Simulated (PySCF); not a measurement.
# Geometry relaxation of AlNH$_{4}$S

AlNH$_{4}$S, computed with RKS PBE0-D4/def2-TZVP, density fitting (PySCF 2.14.0).

The geometry is a transition state displaced along its imaginary mode. The reaction was set up to form N2–H4 and to break Al1–N2 and S3–H4 (atoms counted from 1 in the order of the input); sticks are drawn by distance alone.

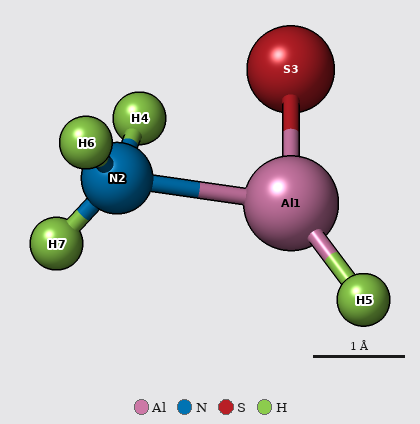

Fig. 1: The input geometry (ball-and-stick view, seen at an oblique angle; atoms are numbered from 1 in the order of the input). Sticks mark near contacts. Bond lengths as drawn: Al–H 1.57 Å, Al–N 1.97 Å, Al–S 2.07 Å and H–N 1.01 to 1.03 Å.

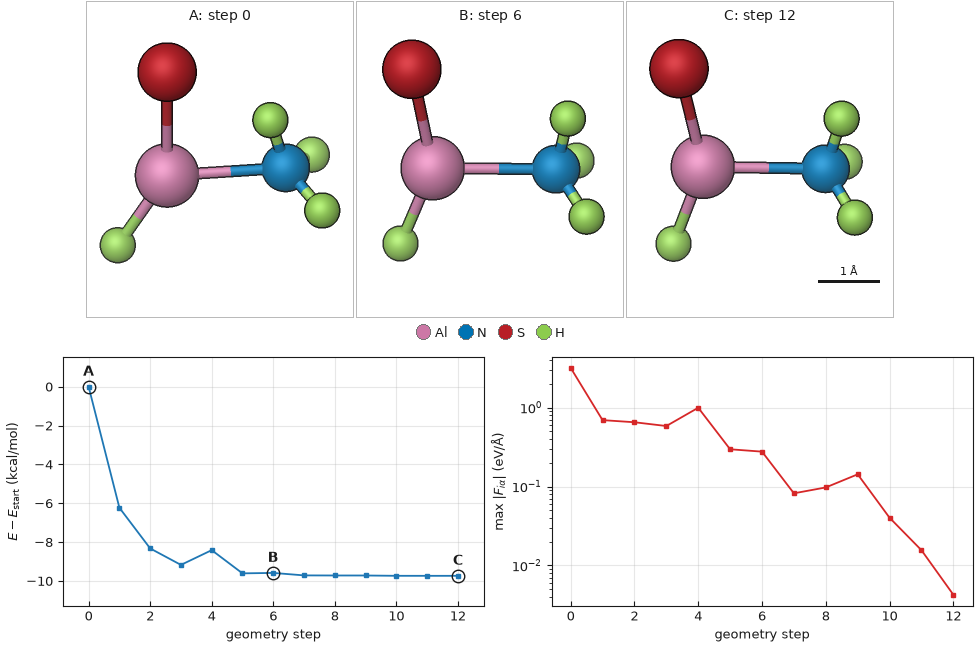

Fig. 2: Frames of the relaxation (ball-and-stick view, seen at a tilt) above the curves, on which the letters mark them (the first geometry is step 0 here and step 1 in the log).

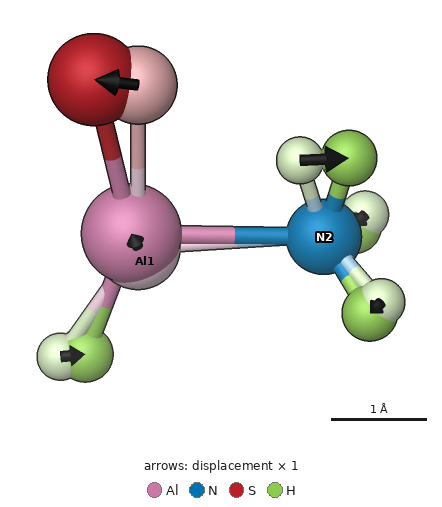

Fig. 3: Start (faint) and end (solid) with the displacements as black arrows, at true length (ball-and-stick view, seen at a tilt). The two geometries are laid on each other by the best rigid fit. H4 moves most after the best rigid fit: 0.52 Å. Largest moves by element: H 0.52 Å, S 0.48 Å, Al 0.19 Å, N 0.02 Å. Among the contacts that change: Al1–N2 1.970 → 2.045 Å, Al1–S3 2.067 → 2.033 Å, N2–H4 1.005 → 1.020 Å, N2–H6 1.029 → 1.016 Å. Among the angles that change: Al1–N2–H4 75.7° → 100.0°, N2–Al1–H5 121.7° → 102.8°, N2–Al1–S3 89.6° → 106.4°. The energy falls by 9.73 kcal/mol in 12 geometry steps. The largest force component goes from 3.2 to 0.0043 eV/Å. (Atoms are counted from 1 in the order of the input.)

The input and output of the run follow.

**Input**
```python
import json, numpy as np
from pyscf import gto, scf, dft, mp, cc
EV, BOHR = 27.211386245988, 0.529177210903
mol = gto.M(atom="""
Al -0.587038 0.882562 0.398262
N 0.517492 -0.685432 -0.053589
S -1.153905 1.036832 -1.583208
H 0.106870 -0.409865 -0.928602
H -0.683007 1.427918 1.869820
H 0.258438 -1.618778 0.293036
H 1.541051 -0.633137 0.004281
""", basis="def2-tzvp", charge=0, spin=0, max_memory=7225, verbose=0)
def mean_field(mol, dm=None):
    mf = dft.RKS(mol, xc="pbe0").density_fit()
    mf.conv_tol = 1e-9; mf.grids.level = 4
    mf.kernel(dm0=dm)
    if not mf.converged: mf = mf.newton().run(mf.mo_coeff, mf.mo_occ)
    assert mf.converged
    return mf
def d4(mol):
    from pyscf.dispersion.dftd4 import DFTD4Dispersion
    real = gto.M(atom=[(mol.atom_pure_symbol(i), mol.atom_coord(i)) for i in range(7)], unit='B', charge=mol.charge, spin=None, basis='def2-svp', verbose=0)
    r = DFTD4Dispersion(real, xc="pbe0", atm=True).get_dispersion(grad=True); return r["energy"], r["gradient"]
def energy_and_gradient(mol, dm=None):
    mf = mean_field(mol, dm); e, g = d4(mol)
    return mf, (mf.e_tot + e) * EV, (mf.nuc_grad_method().kernel()[:7] + g) * EV / BOHR
out = {}
# rational-function steps on a BFGS-updated Hessian; the first Hessian (eV/A^2) comes from GFN2-xTB
H = np.load("h0.npy"); x = mol.atom_coords(unit="A").ravel(); dm = old = None; trust = 0.2; steps = []
for it in range(90):
    mol.set_geom_(x.reshape(-1, 3), unit="A"); mf, e, g = energy_and_gradient(mol, dm); g = g.ravel(); dm = mf.make_rdm1()
    print(f"relax step {it + 1}: E = {e:.6f} eV, largest force component {abs(g).max():.4f} eV/A", flush=True); steps.append([e, x.reshape(-1, 3).tolist(), (-g).reshape(-1, 3).tolist()])
    if abs(g).max() < 0.008: out['converged'] = True; break
    if old is not None:
        s, z = x - old[0], g - old[1]
        if s @ z > 1e-8: H = H + np.outer(z, z) / (s @ z) - np.outer(H @ s, H @ s) / (s @ H @ s)
        trust = max(0.03, trust / 2) if e > old[2] + 1e-4 else min(0.35, trust * 1.3)
    w, V = np.linalg.eigh(H); w = np.maximum(abs(w), 0.08); f = V.T @ g; M = np.diag(np.append(w, 0.0)); M[-1, :-1] = M[:-1, -1] = f
    dx = V @ (-f / (w - np.linalg.eigvalsh(M)[0])); big = np.linalg.norm(dx.reshape(-1, 3), axis=1).max(); dx *= min(1, trust / big)
    old = (x, g, e); x = x + dx
out.update(energy=e, forces=steps[-1][2], positions=steps[-1][1], steps=steps)
out['s2'] = mf.spin_square()[0]; out['nelec'] = mol.nelec
print(f"Total energy {out['energy']:.6f} eV, <S^2> {out['s2']:.4f}")
json.dump(out, open("out.json", "w"), default=float)
```

Launch command:
```bash
OMP_NUM_THREADS=4 python run.py
```

**What the program printed**
```
relax step 1: E = -18981.212942 eV, largest force component 3.1841 eV/A
relax step 2: E = -18981.483079 eV, largest force component 0.6932 eV/A
relax step 3: E = -18981.573816 eV, largest force component 0.6517 eV/A
relax step 4: E = -18981.610582 eV, largest force component 0.5837 eV/A
relax step 5: E = -18981.577675 eV, largest force component 0.9946 eV/A
relax step 6: E = -18981.629482 eV, largest force component 0.2963 eV/A
relax step 7: E = -18981.628482 eV, largest force component 0.2765 eV/A
relax step 8: E = -18981.634011 eV, largest force component 0.0820 eV/A
relax step 9: E = -18981.634221 eV, largest force component 0.0974 eV/A
relax step 10: E = -18981.634242 eV, largest force component 0.1428 eV/A
relax step 11: E = -18981.634934 eV, largest force component 0.0402 eV/A
relax step 12: E = -18981.634975 eV, largest force component 0.0156 eV/A
relax step 13: E = -18981.634984 eV, largest force component 0.0043 eV/A
Total energy -18981.634984 eV, <S^2> 0.0000
```

**Trajectory as extended XYZ (Å, eV, eV/Å), 13 frames, from step=1 to step=13**
```
7
Properties=species:S:1:pos:R:3:forces:R:3 step=1 energy=-18981.21294
Al   -0.5870    0.8826    0.3983   -0.4657   0.5328  -0.2008
N     0.5175   -0.6854   -0.0536    1.6400  -1.3304   3.1841
S    -1.1539    1.0368   -1.5832   -0.4702   0.6157   0.0021
H     0.1069   -0.4099   -0.9286   -0.2297  -0.3766  -2.3386
H    -0.6830    1.4279    1.8698    0.1115  -0.1131   0.0855
H     0.2584   -1.6188    0.2930   -0.0873   0.5243  -0.4202
H     1.5411   -0.6331    0.0043   -0.4985   0.1474  -0.3120
7
Properties=species:S:1:pos:R:3:forces:R:3 step=2 energy=-18981.48308
Al   -0.6251    0.9224    0.3710   -0.1844   0.1982  -0.1058
N     0.5028   -0.6591   -0.0223    0.5573  -0.6932   0.2224
S    -1.2070    1.1057   -1.5864   -0.4057   0.4755  -0.1894
H     0.2034   -0.5606   -1.0178    0.1211  -0.1118   0.1607
H    -0.6303    1.3672    1.8911    0.0403  -0.0720  -0.0830
H     0.2371   -1.5811    0.3264    0.0193   0.1771  -0.0254
H     1.5192   -0.5943    0.0381   -0.1478   0.0266   0.0204
7
Properties=species:S:1:pos:R:3:forces:R:3 step=3 energy=-18981.57382
Al   -0.6572    0.9432    0.3076    0.0451   0.0285   0.2886
N     0.5256   -0.6816    0.0068   -0.2944   0.2457  -0.6517
S    -1.3084    1.2364   -1.6045   -0.0893   0.1142  -0.0035
H     0.2433   -0.6056   -0.9924    0.2320  -0.2330   0.2387
H    -0.5769    1.2895    1.8577   -0.0514   0.0208  -0.1543
H     0.2427   -1.5861    0.3568   -0.0029  -0.1643   0.1644
H     1.5311   -0.5942    0.0678    0.1610  -0.0117   0.1176
7
Properties=species:S:1:pos:R:3:forces:R:3 step=4 energy=-18981.61058
Al   -0.6577    0.9473    0.3151   -0.0124  -0.0403  -0.2096
N     0.5277   -0.6944   -0.0294   -0.1893   0.0994  -0.4884
S    -1.3712    1.3316   -1.5630    0.0187   0.0158   0.1424
H     0.2959   -0.6889   -1.0447    0.2137  -0.1022   0.5837
H    -0.5713    1.2834    1.8540    0.0272  -0.0284   0.0295
H     0.2457   -1.5833    0.3774    0.0275   0.0706  -0.0395
H     1.5331   -0.5932    0.0897   -0.0851  -0.0143  -0.0184
7
Properties=species:S:1:pos:R:3:forces:R:3 step=5 energy=-18981.57768
Al   -0.6273    0.9376    0.3991   -0.3589   0.3042  -0.5462
N     0.5089   -0.6993   -0.1317    0.1213   0.0845   0.9946
S    -1.5011    1.5442   -1.3994    0.4830  -0.3358   0.9885
H     0.2835   -0.6933   -1.1059   -0.2019  -0.0251  -0.9618
H    -0.4065    1.1195    1.9936   -0.0388  -0.0920  -0.4866
H     0.2320   -1.5937    0.2664    0.0217   0.0639  -0.0079
H     1.5156   -0.6085   -0.0253   -0.0260   0.0002   0.0195
7
Properties=species:S:1:pos:R:3:forces:R:3 step=6 energy=-18981.62948
Al   -0.6619    0.9588    0.3148    0.0833  -0.0974   0.0583
N     0.5107   -0.6817   -0.0655    0.0193  -0.1292  -0.2460
S    -1.4425    1.4386   -1.5026   -0.0319   0.0500   0.0197
H     0.3320   -0.7473   -1.0768    0.0514   0.0152   0.2963
H    -0.4795    1.1791    1.8779   -0.0337   0.0178  -0.0974
H     0.2345   -1.5606    0.3695   -0.0097   0.1083  -0.0302
H     1.5133   -0.5788    0.0787   -0.0785   0.0360  -0.0006
7
Properties=species:S:1:pos:R:3:forces:R:3 step=7 energy=-18981.62848
Al   -0.6541    0.9452    0.3235   -0.0201  -0.0566  -0.2765
N     0.5205   -0.6932   -0.0660   -0.0259   0.1563   0.1144
S    -1.4367    1.4487   -1.4869   -0.0049   0.0072   0.0033
H     0.3333   -0.7361   -1.0657    0.0004  -0.0302  -0.1666
H    -0.5129    1.2010    1.8591    0.0498   0.0055   0.2478
H     0.2389   -1.5709    0.3565   -0.0061  -0.0670   0.0612
H     1.5198   -0.5804    0.0770    0.0070  -0.0148   0.0167
7
Properties=species:S:1:pos:R:3:forces:R:3 step=8 energy=-18981.63401
Al   -0.6546    0.9491    0.3122    0.0002  -0.0129  -0.0820
N     0.5142   -0.6864   -0.0731   -0.0043  -0.0193  -0.0108
S    -1.4529    1.4738   -1.4859    0.0061   0.0018   0.0398
H     0.3457   -0.7563   -1.0793    0.0232  -0.0252   0.0708
H    -0.4812    1.1704    1.8664    0.0033   0.0039   0.0350
H     0.2272   -1.5551    0.3723    0.0094   0.0456  -0.0421
H     1.5126   -0.5762    0.0865   -0.0377   0.0064  -0.0103
7
Properties=species:S:1:pos:R:3:forces:R:3 step=9 energy=-18981.63422
Al   -0.6602    0.9469    0.3103   -0.0040  -0.0234   0.0073
N     0.5132   -0.6836   -0.0764    0.0779   0.0424  -0.0974
S    -1.4657    1.4911   -1.4771    0.0035   0.0056   0.0221
H     0.3561   -0.7687   -1.0831    0.0449   0.0331   0.0681
H    -0.4779    1.1497    1.8713   -0.0073   0.0054  -0.0280
H     0.2404   -1.5561    0.3640   -0.0280  -0.0417   0.0675
H     1.5090   -0.5535    0.0930   -0.0868  -0.0210  -0.0394
7
Properties=species:S:1:pos:R:3:forces:R:3 step=10 energy=-18981.63424
Al   -0.6485    0.9560    0.3054    0.0185  -0.0033   0.0575
N     0.5112   -0.6837   -0.0796   -0.1301  -0.0796  -0.0656
S    -1.4814    1.5095   -1.4645   -0.0014   0.0039  -0.0036
H     0.3591   -0.7877   -1.0834   -0.0405   0.0047   0.0215
H    -0.4459    1.1558    1.8666   -0.0109   0.0018  -0.0518
H     0.2204   -1.5418    0.3837    0.0220   0.0456  -0.0255
H     1.5056   -0.5730    0.0790    0.1428   0.0273   0.0677
7
Properties=species:S:1:pos:R:3:forces:R:3 step=11 energy=-18981.63493
Al   -0.6541    0.9487    0.3074    0.0036   0.0048  -0.0071
N     0.5142   -0.6842   -0.0792    0.0195   0.0064   0.0402
S    -1.4688    1.5051   -1.4708   -0.0002  -0.0016   0.0021
H     0.3626   -0.7735   -1.0839   -0.0002  -0.0141  -0.0108
H    -0.4684    1.1527    1.8655   -0.0002  -0.0011   0.0048
H     0.2259   -1.5466    0.3754    0.0015   0.0046  -0.0199
H     1.5095   -0.5666    0.0928   -0.0238   0.0013  -0.0090
7
Properties=species:S:1:pos:R:3:forces:R:3 step=12 energy=-18981.63498
Al   -0.6533    0.9500    0.3082   -0.0043  -0.0007  -0.0061
N     0.5143   -0.6833   -0.0781   -0.0065  -0.0029  -0.0156
S    -1.4713    1.5041   -1.4693    0.0019  -0.0004   0.0034
H     0.3608   -0.7760   -1.0828    0.0043   0.0054   0.0082
H    -0.4667    1.1544    1.8663    0.0012   0.0004   0.0029
H     0.2302   -1.5473    0.3751   -0.0015  -0.0011   0.0076
H     1.5092   -0.5626    0.0900    0.0050  -0.0004  -0.0002
7
Properties=species:S:1:pos:R:3:forces:R:3 step=13 energy=-18981.63498
Al   -0.6529    0.9507    0.3080    0.0009  -0.0007   0.0024
N     0.5140   -0.6832   -0.0782    0.0043   0.0039  -0.0018
S    -1.4700    1.5069   -1.4690   -0.0003   0.0005  -0.0005
H     0.3626   -0.7753   -1.0830   -0.0017  -0.0009  -0.0001
H    -0.4654    1.1539    1.8666   -0.0004   0.0000  -0.0017
H     0.2281   -1.5464    0.3754   -0.0009  -0.0022   0.0007
H     1.5090   -0.5637    0.0916   -0.0016  -0.0003   0.0012
```

**Summary**

```json
{"quantity": "outcome", "value": "converged"}
{"quantity": "total energy", "value": "−18981.6350 eV"}
{"quantity": "largest force (length of the vector) at the end", "value": "0.006 eV/Å"}
{"quantity": "hardware", "value": "4 threads of Arm Neoverse V1, 23 GiB of memory available, shared host"}
{"quantity": "wall time", "value": "69 s (CPU time 4.1 min)"}
{"quantity": "peak memory", "value": "1.3 GiB"}
```
